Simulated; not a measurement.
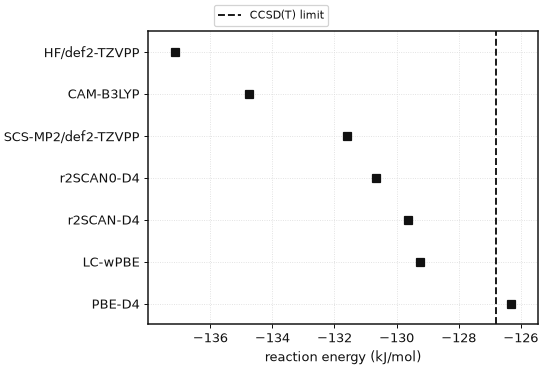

Electronic reaction energy of CH₅BFN (NCBF) + NH₃ (N) → BNH₃F (NBF) + CH₅N (CN) (SMILES in brackets) at several levels (functionals in def2-TZVPP unless a basis is named), isolated molecules at PBE0-D4 triple-zeta geometries, minima by their frequencies, no zero-point or thermal terms. The line is frozen-core CCSD(T) at the basis limit (MP2 extrapolated from triple and quadruple zeta, plus CCSD(T) less MP2 in a smaller set). No dispersion term is added to CAM-B3LYP and LC-wPBE. The distance of SCS-MP2/def2-TZVPP to the limit includes basis error.

Which level comes closest to the line (CCSD(T) limit), and which misses most?

Answer. Closest PBE-D4 (−126.3 kJ/mol), against −126.8 kJ/mol; farthest HF/def2-TZVPP (−137.1 kJ/mol).

What do zero-point energy and temperature add?

Answer. Zero-point change 7.1 kJ/mol; at 298.15 K and 1 bar the CCSD(T) limit plus thermal terms gives an enthalpy of reaction of −122.2 and a free energy of −124.8 kJ/mol (harmonic PBE0-D4 modes, ideal gas).

Caveats: one conformer of each flexible molecule.
